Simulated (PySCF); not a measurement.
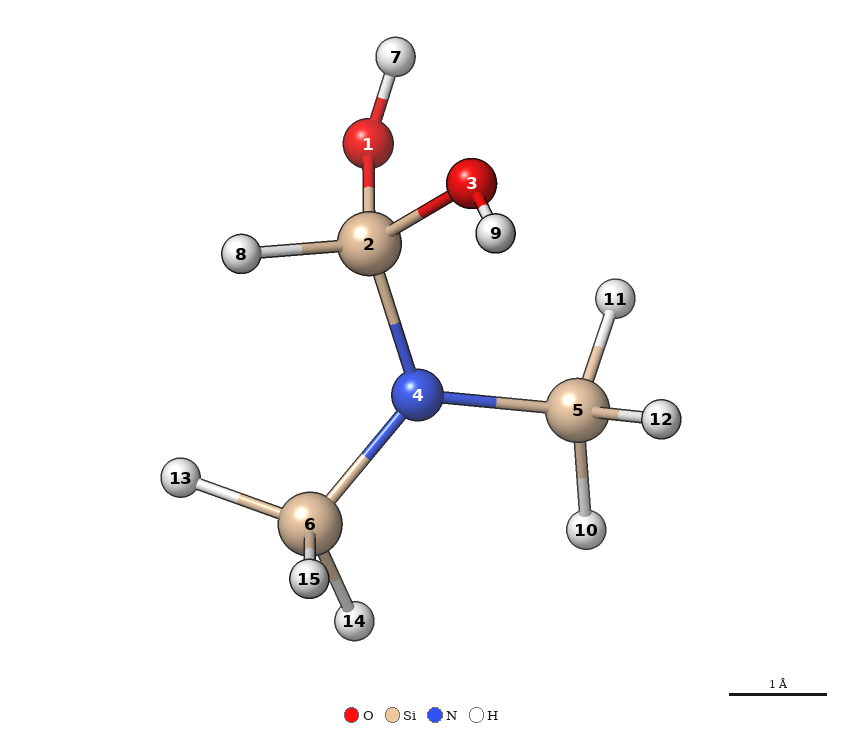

Orthographic view with a scale bar. Geometry: an image of a reaction path computed with GFN2-xTB, not a minimum.

Write Cartesian coordinates in Å in the frame of the picture: x to the right, y up, z towards the viewer, origin at the mean of the atomic positions.

```xyz
15
H9NO2Si3
O   -0.57   2.22  -0.83
Si  -0.56   1.18   0.41
O    0.50   1.80   1.49
N   -0.06  -0.38  -0.16
Si   1.59  -0.54  -0.68
Si  -1.17  -1.72  -0.11
H   -0.29   3.11  -0.67
H   -1.88   1.08   1.00
H    0.74   1.29   2.25
H    1.68  -1.78  -1.46
H    1.98   0.61  -1.49
H    2.46  -0.63   0.51
H   -2.51  -1.24  -0.44
H   -0.72  -2.72  -1.07
H   -1.18  -2.28   1.25
```

The PBE0/pcSseg-1 NMR shielding run behind this (15 atoms in its input) took 17 s on one thread of Intel Xeon Platinum 8559C, with a peak memory of 0.78 GiB. The host was shared, so the time is rough.
